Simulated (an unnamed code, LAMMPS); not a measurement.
# How settings change the result for aqueous K+ and SO4 2-, 5.3 mol of salt per kg of water at 280 K (154 atoms), part 2 of 3

One fixed geometry of aqueous K+ and SO4 2-, 5.3 mol of salt per kg of water at 280 K (154 atoms) is solved on a ladder of settings. A setting counts as converged where the r.m.s. difference of forces stays under 1 % of the r.m.s. force.

unnamed code; Kohn-Sham DFT, PBE+D4, PAW (set soft_2), plane waves.

The cell: 58 O, 4 S, 84 H and 8 K. The network of contacts between molecules at the start is that of the classical potential that made the cell. The concentration wasn't checked against solubility and may exceed it. The density was typed from a rule of thumb and may lie off the real one at this temperature. Only the Γ point is sampled in the main run, in a cell whose shortest periodic width is 11 Å.

So far. Step 4 (K-mesh 2×2×2): Forces differ from the reference by 1.1 meV/Å r.m.s., 0.14 % of their size, well within a tolerance of 1 %; the energy by -0.35 meV/atom. It took 70 s and 9 cycles; the reference's time can't be set against it, since the two runs asked for unlike analyses.

### 5. Support functions medium

The cell is solved in localised support functions. Besides, the program derives a nominal cutoff of 464 eV for this run, against the reference's 420.

This step: Kohn-Sham DFT, PBE+D4, PAW (set soft_2), localised support functions (medium) (unnamed code).

Contents of input.yaml:

```yaml
crystal:
  lattice:
    - [11.42875, 0.0, 0.0]
    - [0.0, 11.42875, 0.0]
    - [0.0, 0.0, 11.42875]
  atoms:
    [... the 154 atom lines of step 3 ...]
kpoints:
  mp_grid: { grid: [1, 1, 1] }
hamiltonian:
  xc: pbe
  dispersion: d4
scf:
  occupations: { method: fixed }
  eigensolver: { kind: { support_functions: { accuracy: medium } } }
  max_iter: 150
output:
  forces: true
  stress: true
  populations: true
  dos:
    method: { smearing: { sigma: 0.1 } }
    de: 0.1
    projected: { site_lists: { H: [H], K: [K], O: [O], S: [S] } }
  eigenvalues: true
```

Command:

```console
$ dft run input.yaml --threads 8 --pin off --max-ram 15872MiB --backend cpu --events-out ev --progress --plain --runs-dir out
```

Numbers of over 12 decimals in the logs are rounded to 6 here.

What it wrote:

```text
Warning: scf.eigensolver.kind.support_functions: disabling space-group detection — the functions' gradient is summed over unrotated k-points, so no spatial operation reduces the k-mesh or symmetrises the density; time reversal is kept, so that k and −k are solved as one point where they differ and the mesh holds both, and exact exchange and, on two spinor components, a DFT+U term hold to it where the run has them: [...]
Warning: basis.ecutwfc = 464 eV, auto-derived: no grid that the accuracy of the support functions lays serves the files at the lower one that their records recommend; a deck with other species or settings can derive another value
settings of this run that can trade accuracy for cost: scf.eigensolver.kind.support_functions [...]
[...]
Crystal: 154 atoms, lattice volume = 1492.781 Å³
Basis set: ecut = 464 eV, 33833 PW (Γ), exchange–correlation on 180×180×180 points (8 copies of the dense FFT grid, shifted against one another)
Bands: 317, of which v1, the nominal top of the filled ones, is band 264 counted from 1 (263 counted from 0)
Symmetry: 1 space group operations
k-points: 1
[...]
SCF iter   1: F=—  HF=-50189.015519 eV  |F-HF|=—  |Δ(HF+E_count)|=         —  Δρ=1.04e-1  dr2=1.72e2  ethr=1.00e-1
[...]
SCF iter  12: F=—  HF=-50188.811366 eV  |F-HF|=—  |Δ(HF+E_count)|=   3.83e-3  Δρ=1.92e-5  dr2=8.57e-6  ethr=6.39e-9  κ⁻¹=1.9e-5(r=7)
SCF iter  13: F=-50188.814394 eV  HF=-50188.814395 eV  |F-HF|=6.98e-7  |Δ(HF+E_count)|=   3.03e-3  Δρ=1.18e-5  dr2=2.78e-6  ethr=1.62e-9
SCF 1 converged in 13 iterations: F = -50188.853406 eV  dr2 = 2.78e-6
[...]
output.dos: on the support functions the solved levels are converged up to 8.417 eV from the Fermi level, so that the curves end at 7.855 eV, below the run's highest bands: a larger scf.n_extra_bands or scf.max_iter (beside forces or a stress its default or more) can extend them
SCF converged after 13 iterations
Stability not checked: this state was not tested for a lower state beside it, because the mixer in use, unlike msr1, does not test its closes by its own steps (another_mixer; see scf.mixing.algorithm and scf.lower_state_search)
Free energy (F): -50188.853406 eV
[...]
Internal energy: -50188.853406 eV  (E = F + TS)
E sigma→0 (E₀):  -50188.853406 eV
Fermi energy:    0.057121 eV
[...]
Σ components = -50188.853406   (vs F -50188.853406, Δ=0.00e0)
--- Forces (eV/Å), atoms counted from 1 ---
  atom   1  O     -2.83944802     1.87154951    -3.32470729
  atom   2  S      1.80983935     0.93849466     0.38351844
  atom   3  O      0.22640235     1.68168251     1.51428650
  atom   4  O     -2.53499829    -0.99992417     1.92482744
[...]
atom 154  K     -0.00203992    -0.33026623     0.21344713
  max |Σ_I F_I| component: 3.17e-3 eV/Å
--- Stress (GPa, compression-positive) ---
        3.007271      -0.461418       0.385593
       -0.461418       2.217921      -0.144316
        0.385592      -0.144313       2.878464
  P = ⅓ Tr σ = 2.7012 GPa (27.012 kbar)
--- Band table (eV) ---
[...]
--- Löwdin populations: 154 sites ---
  site symbol       q [e]
     0      O      6.8028
     1      S      3.3952
     2      O      6.7396
[...]
153      K      8.1599
  spilling = 0.011686 (of n_electrons = 528.000000)
[...]
```

Elapsed: 78 s, on 8 threads of Intel Xeon Platinum 8375C at 2.90GHz (Ice Lake), shared host; peak memory 3.7 GiB.

The program notes that the band table was not solved further than the SCF left it and it switched symmetry off.

Keys that differ from the reference: support_functions.accuracy = "medium" and scf.max_iter = 150.

Forces differ from the reference by 12 meV/Å r.m.s., 1.5 % of their size, over a tolerance of 1 %; the energy by -6.0 meV/atom and the pressure by -0.066 GPa. It took 78 s and 13 cycles; the reference's time can't be set against it, since the two runs asked for unlike analyses.

### 6. JTH PAW set (1380 eV)

The potentials are swapped, which tests an error that a higher cutoff doesn't remove. Both sets freeze the same number of core electrons. Besides, the cutoff goes from 420 to 1380 eV.

This step: Kohn-Sham DFT, PBE+D4, PAW (jth set), plane waves (unnamed code).

input.yaml, the sections that differ from step 5:

```yaml
hamiltonian:
  xc: pbe
  dispersion: d4
  pseudopotentials: { kind: paw, source: jth }
scf:
  occupations: { method: fixed }
output:
  forces: true
  stress: true
  populations: true
  dos:
    method: { smearing: { sigma: 0.15 } }
    de: 0.1
    projected: { site_lists: { H: [H], K: [K], O: [O], S: [S] } }
  eigenvalues: true
# crystal, kpoints: as in step 5
```

What it wrote:

```text
Warning: <dir> the checks of this O dataset prove no rule for summing its radial tables, as where they were carried onto another mesh than they were made on, and Gregory's rule is taken, under which a leading mesh point left out moves its sums only by what lay on the interval it spanned. [...]
Warning: <dir> the checks of this S dataset prove no rule for summing its radial tables, as where they were carried onto another mesh than they were made on, and Gregory's rule is taken, under which a leading mesh point left out moves its sums only by what lay on the interval it spanned. [...]
Warning: <dir> the checks of this H dataset prove no rule for summing its radial tables, as where they were carried onto another mesh than they were made on, and Gregory's rule is taken, under which a leading mesh point left out moves its sums only by what lay on the interval it spanned. [...]
Warning: <dir> the checks of this K dataset prove no rule for summing its radial tables, as where they were carried onto another mesh than they were made on, and Gregory's rule is taken, under which a leading mesh point left out moves its sums only by what lay on the interval it spanned. [...]
[...]
Crystal: 154 atoms, lattice volume = 1492.781 Å³
Basis set: ecut = 1380 eV, 173925 PW (Γ), exchange–correlation on 288×288×288 points (8 copies of the dense FFT grid, shifted against one another)
Bands: 418, of which v1, the nominal top of the filled ones, is band 264 counted from 1 (263 counted from 0)
Symmetry: 1 space group operations
[...]
k-points: 1
[...]
SCF iter   1: F=—  HF=-50249.529694 eV  |F-HF|=—  |Δ(HF+E_count)|=         —  Δρ=1.09e-1  dr2=1.95e2  ethr=3.10e-3  ⟨swp⟩=9.0  Hψ=2356  notcnv=0  defer=152
[...]
SCF iter  12: F=—  HF=-50185.170511 eV  |F-HF|=—  |Δ(HF+E_count)|=   6.37e-8  Δρ=2.90e-6  dr2=1.15e-7  ethr=2.47e-10  ⟨swp⟩=2.0  Hψ=523  notcnv=0  defer=152
SCF iter  13: F=-50185.170512 eV  HF=-50185.170512 eV  |F-HF|=1.57e-8  |Δ(HF+E_count)|=   6.98e-8  Δρ=1.60e-6  dr2=2.90e-8  ethr=1.89e-11  ⟨swp⟩=27.0  Hψ=4603  notcnv=0
SCF 1 converged in 13 iterations: F = -50185.170512 eV  dr2 = 2.90e-8
[...]
SCF converged after 13 iterations
Free energy (F): -50185.170512 eV
[...]
Internal energy: -50185.170512 eV  (E = F + TS)
E sigma→0 (E₀):  -50185.170512 eV
Fermi energy:    0.058169 eV
[...]
Σ components = -50185.170512   (vs F -50185.170512, Δ=0.00e0)
--- Forces (eV/Å), atoms counted from 1 ---
  atom   1  O     -2.75385452     1.80759151    -3.19145084
  atom   2  S      1.83028334     0.90297096     0.31992743
  atom   3  O      0.17272913     1.60945741     1.45759375
  atom   4  O     -2.43585826    -0.92260285     1.84194182
[...]
atom 154  K     -0.00180834    -0.33397935     0.22055440
  max |Σ_I F_I| component: 1.21e-4 eV/Å
--- Stress (GPa, compression-positive) ---
        3.103354      -0.452107       0.371661
       -0.452107       2.344371      -0.143767
        0.371661      -0.143767       2.963156
  P = ⅓ Tr σ = 2.8036 GPa (28.036 kbar)
--- Band table (eV) ---
[...]
--- Löwdin populations: 154 sites ---
  site symbol       q [e]
     0      O      6.7377
     1      S      3.5211
     2      O      6.6928
[...]
153      K      8.5297
  spilling = 0.010810 (of n_electrons = 528.000000)
```

The job ended after 56 s (8 threads; peak memory 12 GiB).

Notices of the run: radial quadrature taken.

Keys that differ from the reference: hamiltonian.pseudopotentials.kind = "paw" and hamiltonian.pseudopotentials.source = "jth".

Forces differ from the reference by 35 meV/Å r.m.s., 4.5 % of their size; the pressure by +0.037 GPa. It took 56 s and 13 cycles; the reference's time can't be set against it, since the two runs asked for unlike analyses.

### 7. Support functions low

With localised support functions most steps grow linearly with size, though the diagonalisation grows faster unless the density matrix is cut; this run measures error and cost at this size.

This step: Kohn-Sham DFT, PBE+D4, PAW (set soft_2), localised support functions (low) (unnamed code).

input.yaml, the sections that differ from step 6:

```yaml
hamiltonian:
  xc: pbe
  dispersion: d4
scf:
  occupations: { method: fixed }
  eigensolver: { kind: { support_functions: { accuracy: low } } }
  max_iter: 150
output:
  forces: true
  stress: true
  populations: true
  dos:
    method: { smearing: { sigma: 0.1 } }
    de: 0.1
    projected: { site_lists: { H: [H], K: [K], O: [O], S: [S] } }
  eigenvalues: true
# crystal, kpoints: as in step 6
```

What it wrote:

```text
[...]
Crystal: 154 atoms, lattice volume = 1492.781 Å³
Basis set: ecut = 420 eV, 29039 PW (Γ), exchange–correlation on 180×180×180 points (8 copies of the dense FFT grid, shifted against one another)
Bands: 317, of which v1, the nominal top of the filled ones, is band 264 counted from 1 (263 counted from 0)
Symmetry: 1 space group operations
k-points: 1
[...]
SCF iter   1: F=—  HF=-50189.010450 eV  |F-HF|=—  |Δ(HF+E_count)|=         —  Δρ=1.04e-1  dr2=1.72e2  ethr=1.00e-1
[...]
SCF iter  11: F=—  HF=-50188.806940 eV  |F-HF|=—  |Δ(HF+E_count)|=   5.08e-3  Δρ=3.48e-5  dr2=3.38e-5  ethr=4.79e-8  κ⁻¹=2.1e-5(r=7)
SCF iter  12: F=-50188.810802 eV  HF=-50188.810802 eV  |F-HF|=7.43e-7  |Δ(HF+E_count)|=   3.86e-3  Δρ=1.92e-5  dr2=8.59e-6  ethr=6.39e-9
SCF 1 converged in 12 iterations: F = -50188.853301 eV  dr2 = 8.59e-6
[...]
SCF converged after 12 iterations
[...]
Free energy (F): -50188.853301 eV
[...]
Internal energy: -50188.853301 eV  (E = F + TS)
E sigma→0 (E₀):  -50188.853301 eV
Fermi energy:    0.057157 eV
[...]
Σ components = -50188.853301   (vs F -50188.853301, Δ=0.00e0)
--- Forces (eV/Å), atoms counted from 1 ---
  atom   1  O     -2.83911160     1.87138994    -3.32444308
  atom   2  S      1.80951659     0.93834882     0.38325106
  atom   3  O      0.22653097     1.68187267     1.51452135
  atom   4  O     -2.53506750    -1.00000991     1.92497265
[...]
atom 154  K     -0.00189887    -0.32993102     0.21332417
  max |Σ_I F_I| component: 3.80e-3 eV/Å
--- Stress (GPa, compression-positive) ---
        3.007732      -0.461533       0.385493
       -0.461534       2.218234      -0.144390
        0.385492      -0.144387       2.879074
  P = ⅓ Tr σ = 2.7017 GPa (27.017 kbar)
--- Band table (eV) ---
[...]
--- Löwdin populations: 154 sites ---
  site symbol       q [e]
     0      O      6.8029
     1      S      3.3951
     2      O      6.7396
[...]
153      K      8.1599
  spilling = 0.011685 (of n_electrons = 528.000000)
[...]
```

The job ended after 74 s (8 threads; peak memory 3.6 GiB).

Keys that differ from the reference: support_functions.accuracy = "low" and scf.max_iter = 150.

Forces differ from the reference by 12 meV/Å r.m.s., 1.5 % of their size, over a tolerance of 1 %; the energy by -6.0 meV/atom and the pressure by -0.065 GPa. It took 74 s and 12 cycles; the reference's time can't be set against it, since the two runs asked for unlike analyses.

### 8. Cost against change

Each row is set against the plane-wave reference (Kohn-Sham DFT, PBE+D4, PAW (set soft_2), plane waves; r.m.s. force component 0.778 eV/Å). Energies are set beside the reference only for runs with its functional, potentials and electron count. Times are for 8 threads of Intel Xeon Platinum 8375C at 2.90GHz (Ice Lake), shared host. The reference's time includes ELF and grids, which some other runs skip.

```
                     run  Δ force, r.m.s. (meV/Å)  share of r.m.s. force (%)  Δ energy (meV/atom)  Δ pressure (GPa)  Δ gap (eV)  cycles  time  host memory (GiB)
               reference                        -                          -                    -                 -           -       9  12 s                2.1
            k-mesh 2×2×2                     1.12                      0.143               -0.350           -0.0012      3.0e-4       9  70 s                 12
support functions medium                     11.6                       1.50                -5.97           -0.0655      3.0e-4      13  78 s                3.7
   JTH PAW set (1380 eV)                     35.0                       4.50                    -            0.0369      0.0019      13  56 s                 12
   support functions low                     11.7                       1.50                -5.97            -0.065      1.0e-4      12  74 s                3.6
```

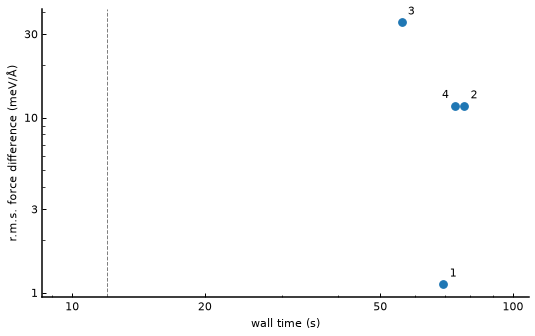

Force difference from the reference against wall time; the dashed line marks the reference's time. Points: 1 k-mesh 2×2×2; 2 support functions medium; 3 JTH PAW set (1380 eV); 4 support functions low.

### 9. The reference in detail

The comparisons rest on this run, so its electronic structure is set out here.

Neighbours are counted within 1.21 Å (H-O), 3.48 Å (O-K), 1.88 Å (O-S).

Length of the force by element and coordination:

| element | coordination | atoms | mean length of the force (eV/Å) | spread | least | most |
| --- | --- | --- | --- | --- | --- | --- |
| H | all | 84 | 0.977 | 0.284 | 0.371 | 1.55 |
| K | all | 8 | 0.352 | 0.201 | 0.129 | 0.698 |
| K | 6 | 2 | 0.343 | 0.0523 | 0.290 | 0.395 |
| K | 7 | 2 | 0.414 | 0.285 | 0.129 | 0.698 |
| K | 8 | 1 | 0.153 | 0 | 0.153 | 0.153 |
| K | 9 | 3 | 0.382 | 0.188 | 0.213 | 0.644 |
| O | all | 58 | 1.32 | 1.17 | 0.265 | 4.90 |
| O | 1 | 7 | 2.63 | 1.00 | 1.64 | 4.90 |
| O | 2 | 17 | 1.75 | 1.41 | 0.277 | 4.76 |
| O | 3 | 16 | 1.06 | 0.910 | 0.416 | 3.71 |
| O | 4 | 18 | 0.643 | 0.252 | 0.265 | 1.24 |
| S | all | 4 | 1.51 | 0.529 | 0.907 | 2.07 |

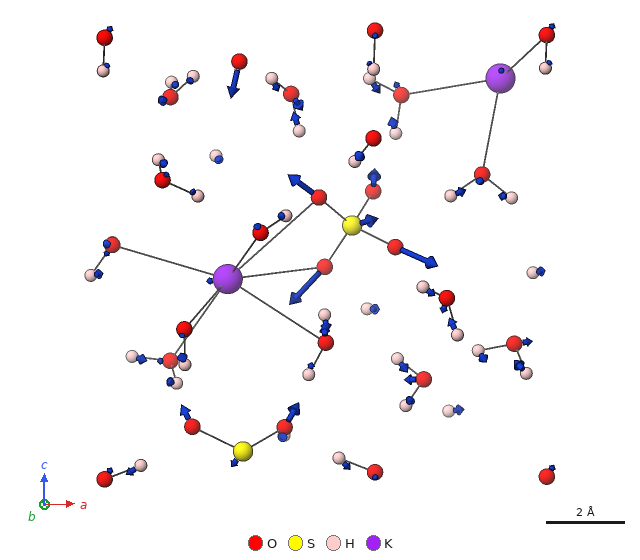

Forces as arrows; the longest in the cell is 4.90 eV/Å. Drawn is a slice 4 Å thick, seen along the normal of the ac plane. Bonds to atoms that aren't drawn are left out.

Löwdin charges by element and coordination (they lack the spilled electrons, 0.040 e an atom on average):

```
element  coordination  atoms  mean charge (e)  spread   least    most
      H           all     84            0.377  0.0115   0.345   0.400
      K           all      8            0.842  0.0059   0.832   0.851
      K             6      2            0.846  0.0056    0.84   0.851
      K             7      2            0.841  0.0038   0.837   0.845
      K             8      1            0.832       0   0.832   0.832
      K             9      3            0.843  0.0042   0.838   0.848
      O           all     58           -0.733  0.0341  -0.830  -0.651
      O             1      7           -0.749  0.0206  -0.798  -0.731
      O             2     17           -0.733  0.0437  -0.803  -0.651
      O             3     16           -0.725  0.0373  -0.830  -0.679
      O             4     18           -0.734  0.0195  -0.765  -0.691
      S           all      4             2.58   0.018    2.56    2.61
```

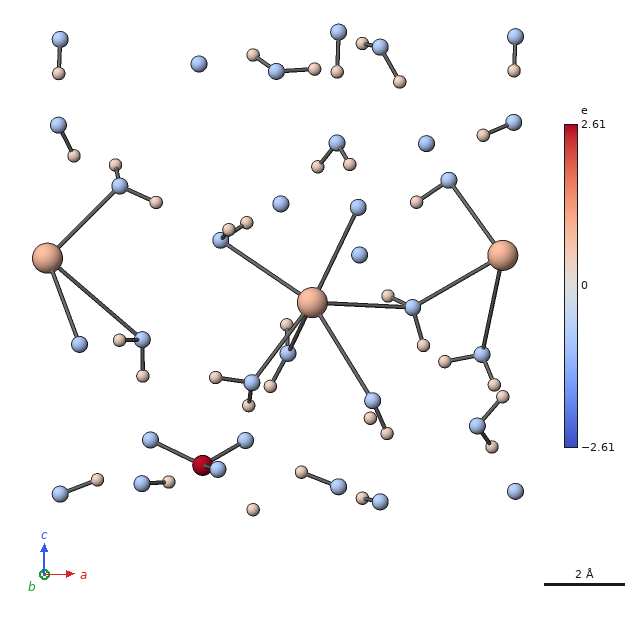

Atoms coloured by Löwdin charge. Drawn is a slice 4 Å thick, seen along the normal of the ac plane. Bonds to atoms that aren't drawn are left out.

States in the cell by windows of 1 eV, zero at the Fermi level; the larger projections on atomic orbitals stand beside the total:

```csv
from (eV),to (eV),total,O p,H s,O s,K p
-14,-12,0.0,0.0,0.0,0.0,0.0
-12,-11,24.1,0.3,0.1,0.1,23.6
-11,-10,23.9,0.4,0.1,0.1,23.2
-10,-9,6.3,2.8,0.8,1.8,0.3
-9,-8,5.5,3.2,0.9,0.8,0.1
-8,-7,30.3,19.8,7.0,1.5,0.1
-7,-6,51.0,34.9,13.1,1.4,0.1
-6,-5,22.9,15.7,3.2,2.2,0.0
-5,-4,13.0,10.6,1.0,1.0,0.0
-4,-3,44.0,37.0,2.6,3.0,0.1
-3,-2,49.6,43.5,1.6,2.8,0.1
-2,-1,54.7,52.1,0.5,1.0,0.1
-1,0,66.9,65.7,0.2,0.1,0.1
0,1,3.8,3.7,0.0,0.0,0.0
1,4,0.0,0.0,0.0,0.0,0.0
4,5,2.0,0.0,0.6,0.5,0.0
```

With fixed occupations the program's Fermi level is the highest filled level; weight inside the gap is the broadening of levels at its edges.

Between -26 and -14 eV lie 116 more states.

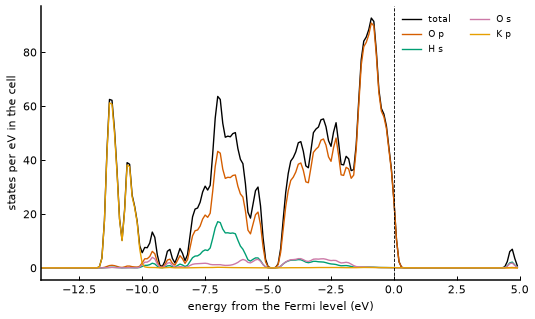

Total and projected density of states, with the broadening of the input.

The levels nearest the highest filled one (over half full), pooled over k-points and spins:

```
level less the highest filled one (eV)  occupation
                                -0.240           2
                                -0.194           2
                                -0.144           2
                               -0.0749           2
                               -0.0327           2
                                     0           2
                                  4.67           0
                                  5.96           0
                                  6.13           0
                                  6.24           0
                                  6.31           0
                                  6.47           0
```

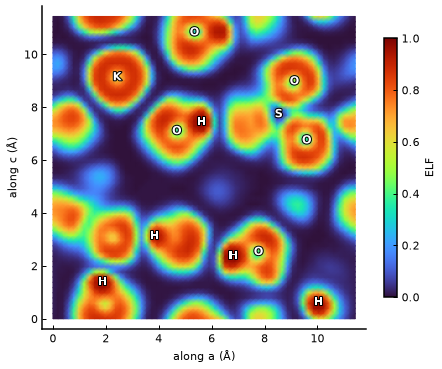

ELF in the ac plane at fractional y = 0.305, with atoms of S and O and H and K within 0.2 Å of it. It is the smooth field of the valence electrons, not physical close to the nuclei.

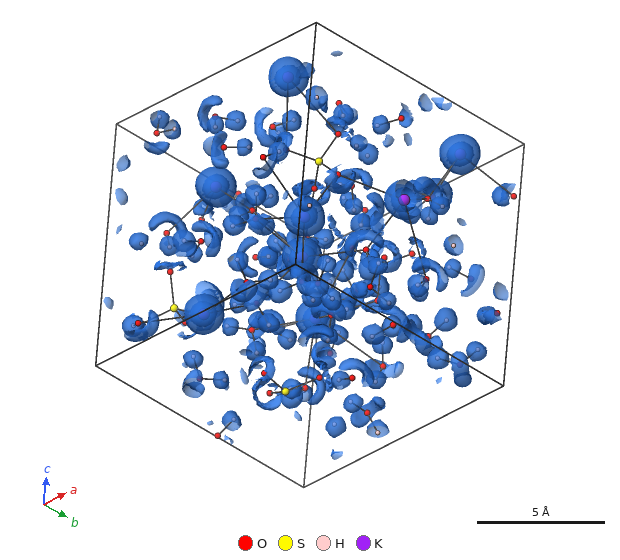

Surface of ELF = 0.85. Bonds to atoms that aren't drawn are left out.

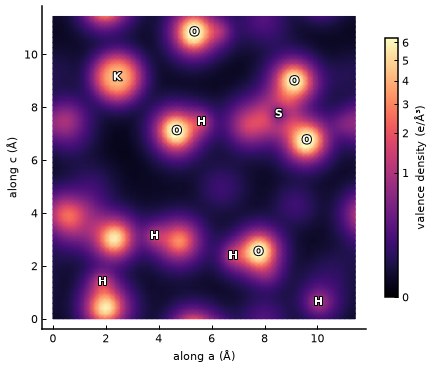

Valence density in the ac plane at fractional y = 0.305, with atoms of S and O and H and K within 0.2 Å of it. It is the smooth field of the valence electrons, not physical close to the nuclei. The colour scale is stretched toward low values.

Mean Löwdin charges: H +0.38, K +0.84, O -0.73, S +2.58 e (they miss 1.2 % of the electrons, so they add up to more than the cell's charge).

[end of part 2 of 3]

[Logs are printed without paths, hosts, clocks, repeated set-up lines and the standing remarks that a program may print on its own settings, such as how far it seeks lower states.]

[Hosts, paths, dates, database ids (printed as entryN), source tags and the programs' standing remarks are cut or masked in the printed files.]
